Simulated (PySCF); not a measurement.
## Si2H5F: frequency calculation

- system: Si2H5F
- method: RKS PBE0-D4/def2-TZVP, density fitting (PySCF 2.14.0)

The geometry comes from this level: PBE0-D4/def2-TZVP.

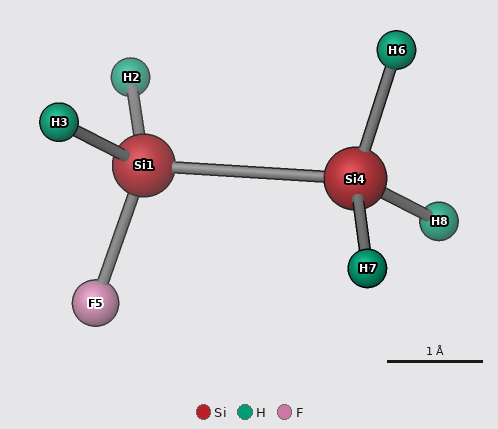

The structure (ball-and-stick view, seen at a tilt; atoms are numbered from 1 in the order of the input).

**Input**
```python
import json, numpy as np
from pyscf import gto, scf, dft, mp, cc
EV, BOHR = 27.211386245988, 0.529177210903
mol = gto.M(atom="""
Si -0.752098 0.575910 -0.518854
H -1.351773 1.770497 -1.169173
H -1.815982 -0.155315 0.218239
Si 1.010144 1.176440 0.902586
F -0.207682 -0.392363 -1.679604
H 0.468098 2.061123 1.969939
H 1.609987 -0.029489 1.531808
H 2.061546 1.911926 0.151900
""", basis="def2-tzvp", charge=0, spin=0, max_memory=8670, verbose=0)
def mean_field(mol, dm=None):
    mf = dft.RKS(mol, xc="pbe0").density_fit()
    mf.conv_tol = 1e-9; mf.grids.level = 4
    mf.kernel(dm0=dm)
    if not mf.converged: mf = mf.newton().run(mf.mo_coeff, mf.mo_occ)
    assert mf.converged
    return mf
def d4(mol):
    from pyscf.dispersion.dftd4 import DFTD4Dispersion
    real = gto.M(atom=[(mol.atom_pure_symbol(i), mol.atom_coord(i)) for i in range(8)], unit='B', charge=mol.charge, spin=None, basis='def2-svp', verbose=0)
    r = DFTD4Dispersion(real, xc="pbe0", atm=True).get_dispersion(grad=True); return r["energy"], r["gradient"]
def energy_and_gradient(mol, dm=None):
    mf = mean_field(mol, dm); e, g = d4(mol)
    return mf, (mf.e_tot + e) * EV, (mf.nuc_grad_method().kernel()[:8] + g) * EV / BOHR
out = {}
from pyscf.hessian import thermo
mf = mean_field(mol); n = mol.natm; h = mf.Hessian().kernel(); x0 = mol.atom_coords()
for i in range(n):
    for a in range(3):
        g = []
        for s in (1, -1):
            x = x0.copy(); x[i, a] += s * 0.005; g.append(d4(mol.set_geom_(x, unit='B', inplace=False))[1])
        h[i, :, a, :] += (g[0] - g[1]) / 0.01
for i in range(n): h[i, i] -= h[i].sum(0)  # translational sum rule: the analytic Hessian lacks the grid's response
w = thermo.harmonic_analysis(mol, h, imaginary_freq=False)['freq_wavenumber']; r = w[w > 0] * 1.239842e-4; T = [298.15, 498.15, 698.15, 898.15]
print("Vibrations: " + " ".join(f"{a:.2f}" for a in w) + f" cm⁻¹, zero-point energy {r.sum() / 2:.6f} eV")
A = [r.sum() / 2 + 8.617333e-5 * t * np.log(1 - np.exp(-r / 8.617333e-5 / t)).sum() for t in T]
out.update(energy=(mf.e_tot + d4(mol)[0]) * EV, converged=True, hessian=(h.transpose(0, 2, 1, 3).reshape(3 * n, -1) * EV / BOHR**2).round(5).tolist(), temperatures=T, free_energy=A)
out['s2'] = mf.spin_square()[0]; out['nelec'] = mol.nelec
print(f"Total energy {out['energy']:.6f} eV, <S^2> {out['s2']:.4f}")
json.dump(out, open("out.json", "w"), default=float)
```

Run as:
```bash
OMP_NUM_THREADS=4 python run.py
```

**The program's output**
```
Vibrations: 99.99 162.99 352.25 410.98 512.77 612.39 736.60 837.89 852.64 906.39 931.93 939.43 953.28 2210.58 2220.73 2222.27 2227.95 2235.40 cm⁻¹, zero-point energy 1.204287 eV
Total energy -18547.332424 eV, <S^2> 0.0000
```

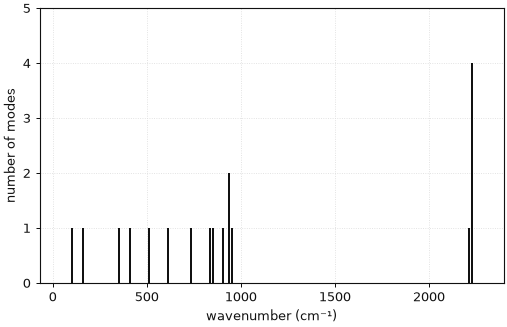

Harmonic vibrational wavenumbers from the force constants; neighbouring modes closer than 10 cm⁻¹ are counted in one stick. 18 modes from 100 to 2235 cm⁻¹, none imaginary.

**Key numbers**

```json
{"quantity": "outcome", "value": "converged"}
{"quantity": "total energy", "value": "−18547.3324 eV"}
{"quantity": "hardware", "value": "4 threads of Intel Xeon @ 2.50GHz, 180 GiB of memory available, shared host"}
{"quantity": "wall time", "value": "4.7 min (CPU time 13 min)"}
{"quantity": "peak memory", "value": "1.8 GiB"}
```
